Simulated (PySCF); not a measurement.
**Excited-state calculation, with input and output: LiNH2**

- system: LiNH2 (Lithium Amide), SMILES [Li][NH2]
- method: TDDFT wB97X-D/def2-SVPD, vertical, IEF-PCM acetonitrile (non-equilibrium linear response), core orbitals frozen in the response (PySCF 2.14.0)

The geometry comes from this level: PBE0-D3(BJ)/def2-SVP. It belongs to a series of runs on one base structure; here: solvent acetonitrile.

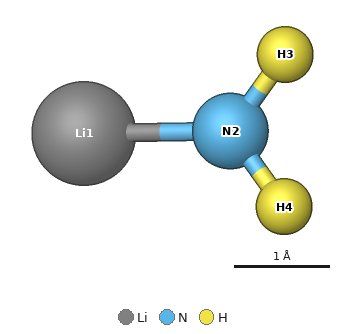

Figure 1. The structure as given in the input (ball-and-stick view, seen at a tilt; atoms are numbered from 1 in the order of the input). Sticks mark near contacts. Bond lengths as drawn: H–N 1.02 Å and Li–N 1.71 Å.

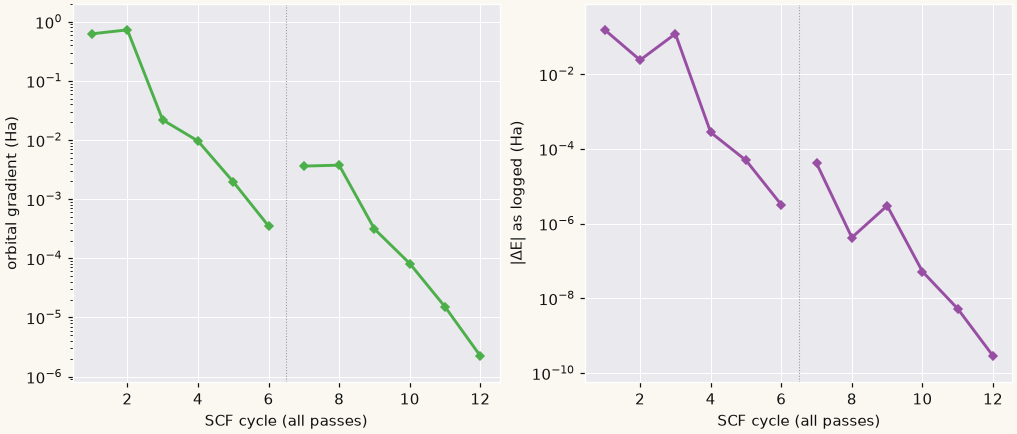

Figure 2. Convergence of the self-consistent field: orbital gradient and size of the energy change against the SCF cycle. The dotted line marks the change from a coarse to the final integration grid. The first 6 cycles use a coarse grid, the final grid takes over at cycle 7, and the field converges after 12 cycles in all.

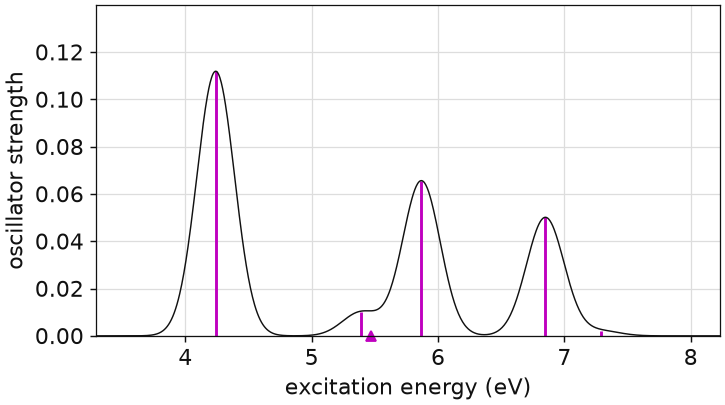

Figure 3. Computed excitations as sticks (degenerate states added up, dark ones marked on the axis), with a Gaussian envelope of 0.35 eV full width at half maximum, scaled to the tallest. Of the 6 states the lowest lies at 4.24 eV (f = 0.112); the strongest line is at 4.24 eV, or 292 nm (f = 0.112).

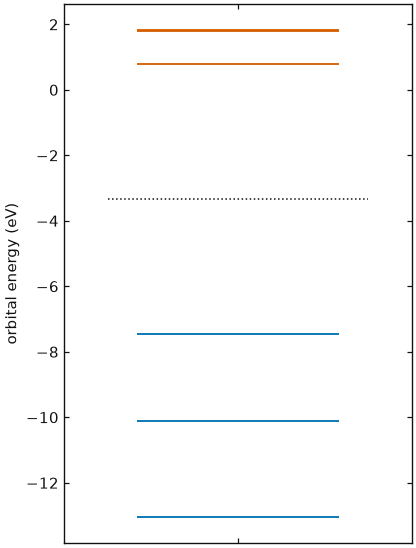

Figure 4. Orbital energies near the frontier; the dotted line parts filled from empty levels, and levels within 0.02 eV of each other stand side by side. Highest filled −7.47 eV, lowest empty 0.80 eV, 8.27 eV apart.

These pictures come from the run below.

## Input
```
{"job": {"kind": "uv", "xc": "wB97X-D", "basis": "def2-SVPD", "solvent": "acetonitrile", "nstates": 6, "ntriplets": 0}, "charge": 0, "multiplicity": 1}
Li     1.209309    -0.586986    -0.895711
N     -0.072355     0.033354     0.058296
H     -0.393184    -0.276697     0.976324
H     -0.703134     0.805036    -0.163247
```

The first line tells a small driver script what to run in PySCF; the rest is the geometry in Å.

Run as:
```bash
OMP_NUM_THREADS=1 python <driver script> task.json out
```

## What the program printed
```
coarse grid: 3376 points
cycle   1  E = -63.3408645869  dE = -1.533e-01  |g| = 6.253e-01  |ddm| = 1.832e+00
cycle   2  E = -63.3170374454  dE =  2.383e-02  |g| = 7.284e-01  |ddm| = 1.080e+00
cycle   3  E = -63.4373080742  dE = -1.203e-01  |g| = 2.189e-02  |ddm| = 4.962e-01
cycle   4  E = -63.4375843153  dE = -2.762e-04  |g| = 9.632e-03  |ddm| = 1.012e-01
cycle   5  E = -63.4376336503  dE = -4.934e-05  |g| = 1.964e-03  |ddm| = 3.547e-02
cycle   6  E = -63.4376368537  dE = -3.203e-06  |g| = 3.513e-04  |ddm| = 5.330e-03
final grid: 32584 points
cycle   7  E = -63.4408350040  dE = -4.105e-05  |g| = 3.626e-03  |ddm| = 2.724e-02
cycle   8  E = -63.4408354273  dE = -4.233e-07  |g| = 3.759e-03  |ddm| = 5.326e-03
cycle   9  E = -63.4408384298  dE = -3.003e-06  |g| = 3.133e-04  |ddm| = 2.541e-03
cycle  10  E = -63.4408384817  dE = -5.192e-08  |g| = 8.170e-05  |ddm| = 5.285e-04
cycle  11  E = -63.4408384870  dE = -5.236e-09  |g| = 1.513e-05  |ddm| = 2.036e-04
cycle  12  E = -63.4408384872  dE = -2.856e-10  |g| = 2.235e-06  |ddm| = 7.979e-05
converged SCF energy = -63.4408384872

Static polarisability (au): isotropic 29.079, principal 24.544 28.053 34.640

Singlet excitations
state   eV       nm        f      main configurations
  1   4.2405    292.4   0.11193   H->L 0.81, H->L+2 0.13
  2   5.3919    229.9   0.01008   H->L+2 0.79, H->L 0.10
  3   5.4671    226.8   0.00000   H->L+1 0.94
  4   5.8685    211.3   0.06560   H->L+3 0.97
  5   6.8496    181.0   0.05012   H-1->L 0.82, H-1->L+2 0.10
  6   7.2872    170.1   0.00213   H->L+4 0.86, H->L 0.09
```

## Key numbers

- outcome: converged
- total energy: −63.440838 hartree
- HOMO: −7.47 eV
- LUMO: 0.80 eV
- dipole moment: 5.43 D
- mean polarisability: 29.08 a.u.
- lowest excitation: 4.24 eV
- hardware: 1 CPU thread, shared host
- wall time: 2.3 s
- peak memory: 0.28 GiB

Hardware used: one thread of Intel Xeon at 2.5 GHz. The machine was shared with other jobs.
